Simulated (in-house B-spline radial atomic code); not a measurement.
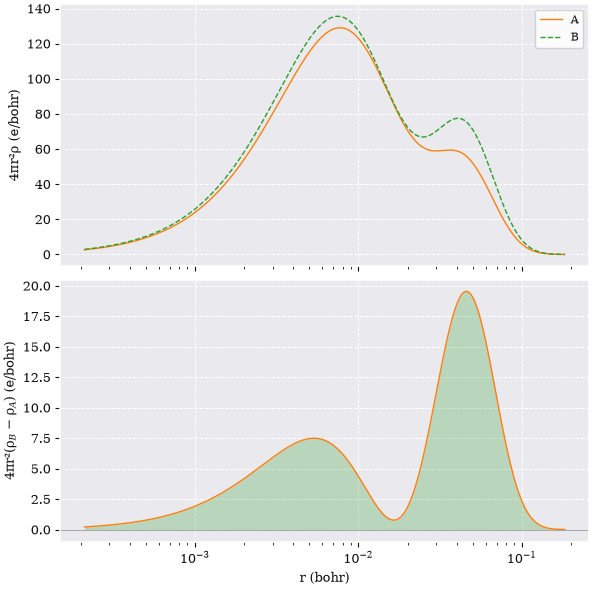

Two charge states of americium were computed: Am⁸⁹⁺ in [He] 2s2 2p2 (open shells shared over both j by 2j + 1); Am⁹⁰⁺ in [He] 2s1 2p2 (open shells shared over both j by 2j + 1). Theory: Dirac-Hartree-Fock, average of configuration, Fermi nucleus, basis-set limit (computed with an in-house B-spline radial code).

The plot shows both radial densities and the radial density of run B less that of run A; on the logarithmic r axis, areas aren't charges.

Assign A and B and describe the change of the density.

A is Am⁹⁰⁺ in [He] 2s1 2p2 (open shells shared over both j by 2j + 1); B is Am⁸⁹⁺ in [He] 2s2 2p2 (open shells shared over both j by 2j + 1). B holds 1.0 electrons more than A where the difference is positive (most at r = 0.046 bohr) and hardly less anywhere, a net change of +1. The energy of B less that of A is −34.27 keV.

Timing: of two timed runs behind this, the shorter took 0.13 s of wall time and the longer 0.16 s, on one thread (processor not recorded).
